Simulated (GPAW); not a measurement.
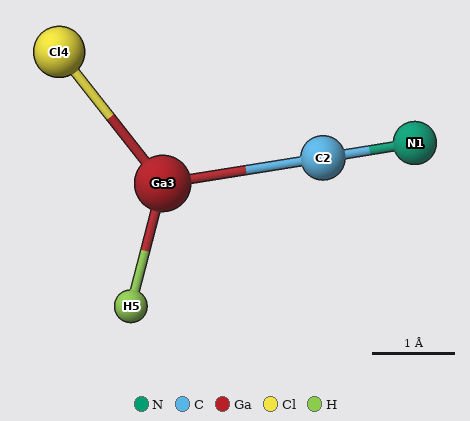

The structure as given in the input (ball-and-stick view, seen at a tilt; atoms are numbered from 1 in the order of the input). Sticks mark near contacts. Bond lengths as drawn: Cl–Ga 2.07 Å, C–Ga 2.00 Å, C–N 1.15 Å and Ga–H 1.56 Å.

# Run report: CHClGaN, property calculation

CHClGaN, SMILES N#[C][GaH][Cl], computed with RPBE/real-space grid, RKS, scalar-relativistic datasets (GPAW 26.7.0).

The geometry comes from this level: GFN2-xTB.

### Input (run.py)
```python
import numpy as np
from ase import Atoms
from ase.units import Debye
from gpaw import GPAW

molecule = Atoms('NCGaClH',
    positions=[[  1.322410,  -1.464080,   1.444680],
               [  0.730410,  -0.754220,   0.763900],
               [ -0.314170,   0.487980,  -0.403940],
               [ -2.089890,  -0.161880,  -1.240750],
               [  0.351250,   1.892200,  -0.563890]])
molecule.center(vacuum=4.5)

calc = GPAW(mode='fd', h=0.25, xc='RPBE', maxiter=100, symmetry='off', txt='-')
molecule.calc = calc

energy = molecule.get_potential_energy()
print(f'Energy = {energy:.5f} eV')
forces = molecule.get_forces()
print('Forces (eV/Ang)')
for symbol, f in zip(molecule.symbols, forces):
    print(f'{symbol:2} {f[0]:9.4f} {f[1]:9.4f} {f[2]:9.4f}')
dipole = molecule.get_dipole_moment() / Debye
print(f'Dipole: {np.linalg.norm(dipole):.3f} D')
homo, lumo = calc.get_homo_lumo()
print(f'HOMO                    {homo:.3f} eV')
print(f'LUMO: {lumo:.3f} eV')
print(f'Gap                     {lumo - homo:.3f} eV')
```

Run as:
```bash
OMP_NUM_THREADS=1 python run.py
```

### Log
```
__  _  _
 | _ |_)|_||  |
 |__||  | ||/\| - 26.7.0

units:  Angstrom and eV
cores:  1
OpenMP: False

Versions:
  Python: 3.12.14
  ASE:    3.29.0
  Numpy:  2.5.5
  Scipy:  1.18.1
  Libxc:  7.0.0

        _gpaw.cpython-312-aarch64-linux-gnu.so

Input parameters:
  mode=FD(),
  h=0.25,
  maxiter=100,
  symmetry=Symmetry(point_group=False, time_reversal=False),
  xc=XC(name='RPBE')

Diagonalizing LCAO Hamiltonian
Converting LCAO to fd mode
         .-----------------------------.
        /|                             |
       / |                             |
      /  |                             |
     /   |                             |
    /    |                             |
   /     |                             |
  /      |                             |
 *       |                             |
 |       |                             |
 |       |             N               |
 |       |          GaCH               |
 |       |                             |
 |       |      Cl                     |
 |       .-----------------------------.
 |      /                             /
 |     /                             /
 |    /                             /
 |   /                             /
 |  /                             /
 | /                             /
 |/                             /
 *-----------------------------*

Atoms  # Å, Bohr magnetons
|   | symbol |        x |        y |        z |    initial magnetic moments |
|---|--------|----------|----------|----------|-----------------------------|
| 0 |      N | 7.912300 | 4.500000 | 7.185430 | ( 0.0000,  0.0000,  0.0000) |
| 1 |      C | 7.320300 | 5.209860 | 6.504650 | ( 0.0000,  0.0000,  0.0000) |
| 2 |     Ga | 6.275720 | 6.452060 | 5.336810 | ( 0.0000,  0.0000,  0.0000) |
| 3 |     Cl | 4.500000 | 5.802200 | 4.500000 | ( 0.0000,  0.0000,  0.0000) |
| 4 |      H | 6.941140 | 7.856280 | 5.176860 | ( 0.0000,  0.0000,  0.0000) |

Unit cell  # Å
| periodic |         x |         y |         z |   lengths |    angles |
|----------|-----------|-----------|-----------|-----------|-----------|
|       no | 12.412300 |  0.000000 |  0.000000 | 12.412300 | 90.000000 |
|       no |  0.000000 | 12.356280 |  0.000000 | 12.356280 | 90.000000 |
|       no |  0.000000 |  0.000000 | 11.685430 | 11.685430 | 90.000000 |

Number of symmetries: 1
Symmetry operations  # r_c * U_cc + t_c -> r_c
|   | kind |            matrix            |
|---|------|------------------------------|
| 0 |  E   |  1, 0, 0,  0, 1, 0,  0, 0, 1 |

BZ-sampling:
  Number of BZ points: 1
  Number of IBZ points: 1

  Monkhorst-Pack size: [1, 1, 1]
  Monkhorst-Pack shift: [0, 0, 0]

K-points  # in reciprocal-cell coordinates
|   |                                coordinates |     weight |
|---|--------------------------------------------|------------|
| 0 | (  0.00000000,   0.00000000,   0.00000000) | 1.00000000 |

Uniform wave function grid shape: (np.int64(47), np.int64(47), np.int64(47))
Spin-components: 1 (collinear spins)
Bands:           16
Projectors:      23
Spin-degeneracy: 2
Datatype:        float64

  Storage: CPU
  Wave functions: 13_289_344 bytes (13_289_344 per core)

Parallelization:
  kpt:    1
  domain: 1
  band:   1

Density:
  Valence electrons: 20.0
  Components: 1
  Grid points: [48 48 48]
  Charge: 0.0  # |e|

Potential:
  Grid points: [48 48 48]

species:
  N:
    name:    Nitrogen
    Z:       7.0
    valence: 5
    core:    2
    charge:  0.0  # [|e|]
    file:    N.RPBE.gz
    compensation charges:
      type: gauss
      rc: 0.18  # [Å]
      lmax: 2
    cutoffs:
      filter: 1.11  # [Å]
      core: 0.96  # [Å]
    projectors
    | kind |    occ | energy [eV] | rcut [Å] |
    |------|--------|-------------|----------|
    |   2s |  2.000 |     -18.658 |    0.603 |
    |   2p |  3.000 |      -7.050 |    0.529 |
    |    s |        |       8.553 |    0.603 |
    |    p |        |      20.161 |    0.529 |
    |    d |        |       0.000 |    0.577 |

    Using partial waves for N as LCAO basis

  C:
    name:    Carbon
    Z:       6.0
    valence: 4
    core:    2
    charge:  0.0  # [|e|]
    file:    C.RPBE.gz
    compensation charges:
      type: gauss
      rc: 0.20  # [Å]
      lmax: 2
    cutoffs:
      filter: 1.14  # [Å]
      core: 1.14  # [Å]
    projectors
    | kind |    occ | energy [eV] | rcut [Å] |
    |------|--------|-------------|----------|
    |   2s |  2.000 |     -13.815 |    0.635 |
    |   2p |  2.000 |      -5.254 |    0.635 |
    |    s |        |      13.396 |    0.635 |
    |    p |        |      21.957 |    0.635 |
    |    d |        |       0.000 |    0.635 |

    Using partial waves for C as LCAO basis

  Ga:
    name:    Gallium
    Z:       31.0
    valence: 3
    core:    28
    charge:  0.0  # [|e|]
    file:    Ga.RPBE.gz
    compensation charges:
      type: gauss
      rc: 0.37  # [Å]
      lmax: 2
    cutoffs:
      filter: 2.06  # [Å]
      core: 4.17  # [Å]
    projectors
    | kind |    occ | energy [eV] | rcut [Å] |
    |------|--------|-------------|----------|
    |   4s |  2.000 |      -8.878 |    1.164 |
    |   4p |  1.000 |      -2.543 |    1.164 |
    |    s |        |      18.334 |    1.164 |
    |    p |        |      24.668 |    1.164 |
    |    d |        |       0.000 |    1.164 |

    Using partial waves for Ga as LCAO basis

  Cl:
    name:    Chlorine
    Z:       17.0
    valence: 7
    core:    10
    charge:  0.0  # [|e|]
    file:    Cl.RPBE.gz
    compensation charges:
      type: gauss
      rc: 0.25  # [Å]
      lmax: 2
    cutoffs:
      filter: 1.40  # [Å]
      core: 1.49  # [Å]
    projectors
    | kind |    occ | energy [eV] | rcut [Å] |
    |------|--------|-------------|----------|
    |   3s |  2.000 |     -20.687 |    0.794 |
    |   3p |  5.000 |      -8.572 |    0.794 |
    |    s |        |       6.524 |    0.794 |
    |    p |        |      18.639 |    0.794 |
    |    d |        |       0.000 |    0.794 |

    Using partial waves for Cl as LCAO basis

  H:
    name:    Hydrogen
    Z:       1.0
    valence: 1
    core:    0
    charge:  0.0  # [|e|]
    file:    H.RPBE.gz
    compensation charges:
      type: gauss
      rc: 0.15  # [Å]
      lmax: 2
    cutoffs:
      filter: 0.85  # [Å]
      core: 0.53  # [Å]
    projectors
    | kind |    occ | energy [eV] | rcut [Å] |
    |------|--------|-------------|----------|
    |   1s |  1.000 |      -6.572 |    0.476 |
    |    s |        |      20.639 |    0.476 |
    |    p |        |       0.000 |    0.476 |

    Using partial waves for H as LCAO basis

Reference energy: -67975.203361  # eV

eigensolver:
  PPCG
  Converge bands: occupied
  niter=2

density mixing:
  MSR1-Mixer
  Pratt-step length: 0.05
  Maximum mixing coefficient: 0.75
  Old densities: 10
  SVD Regularization: 0.005
  Good broyden scale: 1.0
  Trust region scale: 1.0
  Backstep threshold: 4.0
  History deletion threshold: 6.0
  Fourier metric: weight=20.0, sigma=0.015

occupation numbers:
  # Zero width

FastPoissonSolver using
    Stencil: 6*3+1=19 point O(h^6) finite-difference Laplacian
    FFT axes: []
    FST axes: [np.int64(0), np.int64(1), np.int64(2)]

xc functional:
  name: RPBE with 2 nearest neighbor stencil
interpolation: tri-quintic # 5. degree polynomial

Initialization done in: 0.785 s

convergence criteria:
- Maximum [total energy] change in last 3 cyles: 0.0005 eV / valence electron
- Maximum integral of absolute [dens]ity change: 0.0001 electrons / valence electron
- Maximum integral of absolute [eigenst]ate change: 4e-08 eV^2 / valence electron
maximum number of iterations: 100

SCF iterations
|iter     |     time |      energy | eigst |  dens |
|---------|----------|-------------|-------|-------|
|iter:   1| 00:00:01 |  -26.793947 | +0.94 |       |
|iter:   2| 00:00:01 |  -26.371432 | -0.04 | -0.76 |
|iter:   3| 00:00:02 |  -24.014333 | -0.03 | -0.81 |
|iter:   4| 00:00:02 |  -23.844702 | -0.36 | -1.21 |
|iter:   5| 00:00:03 |  -23.822611 | -1.45 | -1.55 |
|iter:   6| 00:00:03 |  -23.823256 | -2.04 | -1.84 |
|iter:   7| 00:00:04 |  -23.823608c| -2.82 | -2.48 |
|iter:   8| 00:00:05 |  -23.823692c| -3.65 | -2.83 |
|iter:   9| 00:00:05 |  -23.823701c| -4.41 | -3.41 |
|iter:  10| 00:00:06 |  -23.823702c| -5.10 | -4.00 |
|iter:  11| 00:00:06 |  -23.823702c| -5.76 | -4.33c|
|iter:  12| 00:00:07 |  -23.823702c| -6.35 | -4.89c|
|iter:  13| 00:00:07 |  -23.823702c| -7.02 | -5.27c|
|iter:  14| 00:00:08 |  -23.823702c| -7.55c| -5.69c|

Converged in 14 steps
SCF loop duration: 7.013 s (0.501 s/step)
Energy contributions relative to reference atoms: (reference = -67975.203361)

Energy contributions:
  Kinetic:          46.051728
  Coulomb:         -47.925239
  Zero:              1.762729
  External:          0.000000
  Xc:              -23.712920
  Entropy:           0.000000
  Spinorbit:         0.000000
  ----------------------------
  Free energy:     -23.823702
  Extrapolated:    -23.823702

dipole moment: (-0.271276, 0.553021, -0.407119)  # |e|*Ang

Fermi level: -5.679
Eigenvalues  # (at kpt = [0.000, 0.000, 0.000])
| band index |      eig [eV] | occ [0-2] |
|------------|---------------|-----------|
|          0 |       -22.577 |     2.000 |
|        ... |               |           |
|          2 |       -13.386 |     2.000 |
|          3 |       -10.711 |     2.000 |
|          4 |        -9.603 |     2.000 |
|          5 |        -8.935 |     2.000 |
|          6 |        -8.749 |     2.000 |
|          7 |        -8.641 |     2.000 |
|          8 |        -8.561 |     2.000 |
|          9 |        -8.066 |     2.000 |
|         10 |        -3.293 |     0.000 |
|         11 |        -2.047 |     0.000 |
|         12 |        -0.949 |     0.000 |
|         13 |        -0.331 |     0.000 |
|         14 |        -0.027 |     0.000 |
|         15 |         0.240 |     0.000 |

Gap: 4.772 eV
Transition (v -> c):
  (s=0, k=0, n=9, [0.00, 0.00, 0.00]) -> (s=0, k=0, n=10, [0.00, 0.00, 0.00])
No difference between direct/indirect transitions
vacuum-level: 0.000  # V
Energy = -23.82370 eV

Forces  # eV/Ang
|        x |        y |        z |
|----------|----------|----------|
|  3.93605 | -2.32475 |  1.80664 |  # N    0
| -3.26179 | -0.51754 | -0.58142 |  # C    1
|  1.89953 |  0.48192 |  0.99311 |  # Ga   2
| -1.42811 | -0.66918 | -0.72197 |  # Cl   3
| -0.61828 |  0.32693 | -0.16579 |  # H    4

Force computation time: 0.027  # s
Forces (eV/Ang)
N     3.9360   -2.3248    1.8066
C    -3.2618   -0.5175   -0.5814
Ga    1.8995    0.4819    0.9931
Cl   -1.4281   -0.6692   -0.7220
H    -0.6183    0.3269   -0.1658
Dipole: 3.546 D
HOMO                    -8.066 eV
LUMO: -3.293 eV
Gap                     4.772 eV
```

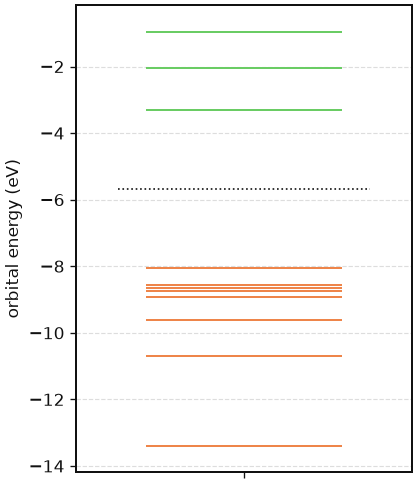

Orbital energies near the frontier; the dotted line parts filled from empty levels, and levels within 0.02 eV of each other stand side by side. Highest filled −8.07 eV, lowest empty −3.29 eV, 4.78 eV apart.

### Results in brief

| quantity | value |
| --- | --- |
| outcome | converged |
| energy relative to the program's reference atoms | −23.8237 eV |
| largest force | 4.915 eV/Å |
| HOMO | −8.07 eV |
| LUMO | −3.29 eV |
| dipole moment | 3.55 D |
| hardware | 1 thread of Arm Neoverse V2, 24 GiB of memory available, shared host |
| wall time | 8.3 s |
| peak memory | 0.36 GiB |

### Notes

On so coarse a grid the energy depends on the position of the molecule, which gives spurious forces.
